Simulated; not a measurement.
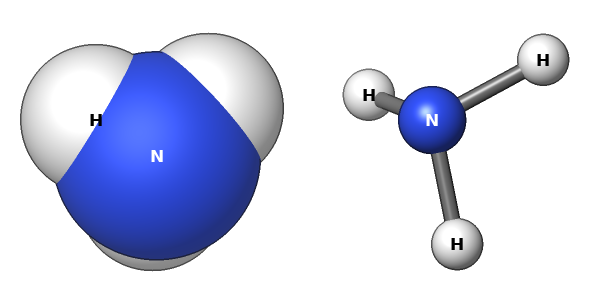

The same structure drawn twice, from different directions.

The computed structure is the end point of a PBE0-D4/def2-TZVP optimisation.

> Give the formula.

NH₃, 4 atoms: 1 nitrogen and 3 hydrogen.

> How many sets of symmetry-equivalent atoms are there?

2: 1 N, 3 H.

> Which point group does it belong to?

C3v.

> How many bonds of each kind are drawn?

3 N–H. Sticks follow a distance rule.

More results for the same structure follow; atom numbers are the same in all pictures, views and colours differ.

**Vibrations**

Harmonic vibrations computed with RKS PBE0-D4/def2-TZVP at a stationary point of the same level.

> List the wavenumbers.

6 modes: 1030, 1670, 1670, 3502, 3631, 3631 cm⁻¹.

**Electronic properties**

Level of theory: RKS PBE0-D4/def2-TZVPP.

> What is the HOMO–LUMO gap?

8.61 eV.

> Give the HOMO energy (Kohn–Sham orbital) at this level.

−7.58 eV.

**Charges**

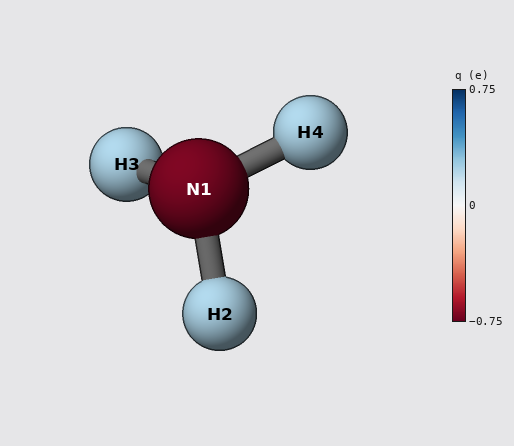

Atoms are coloured by their Mulliken charges. Level of theory: RKS PBE0-D4/def2-TZVP.

List the Mulliken charges.

| atom | value (e) |
| --- | --- |
| N1 | −0.70 |
| H2 | 0.23 |
| H3 | 0.23 |
| H4 | 0.23 |

Mulliken values depend strongly on the basis set and can even reverse the polarity of a bond.

Wall-clock times with 4 atoms in the input: PBE0-D4/def2-TZVPP, 0.4 s; PBE0-D4/def2-TZVP relaxation, 1.8 s; PBE0-D4/def2-TZVP vibrational analysis, 6 s. They ran on 4 threads of Intel Xeon at 2.5 GHz. Launch command: `dft run in.yaml --threads 4 --pin off --events-out ev --progress --plain --max-ram 9574MiB`. This isn't a like-for-like benchmark. The hosts were shared, so the times are rough. The program was a development build.
